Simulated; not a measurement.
# States layer by layer in Mo(310)

The density of states of Mo(310), projected onto the atoms of each layer (LDA, 20 × 12 k-points in the plane). Symbols along the top name the layers, the dashed line is the Fermi level. The brightest or darkest 1 % of values share one colour.

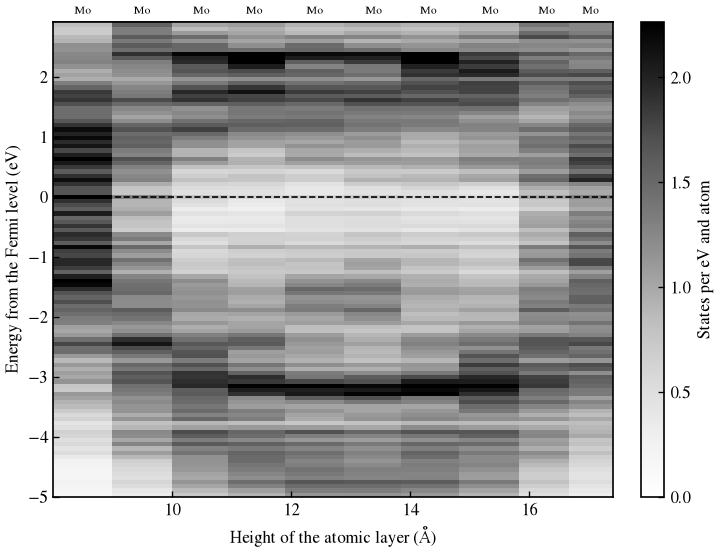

Within 1 eV of the Fermi level the lowest layer holds 1.91 states per eV and atom, the topmost 1.41 and the middle one 0.75. Near the lower face the layers keep the bulk's spacing, near the upper one they are relaxed. Only some of the empty bands were computed, so the map stops below the last of them and may lack states near its top.

Run time: 6.2 min on 4 threads of Arm Neoverse V1, shared host (SCF and DOS, LDA, Mo, 10 atoms, k-mesh 20×12×1, cutoff 420 eV).
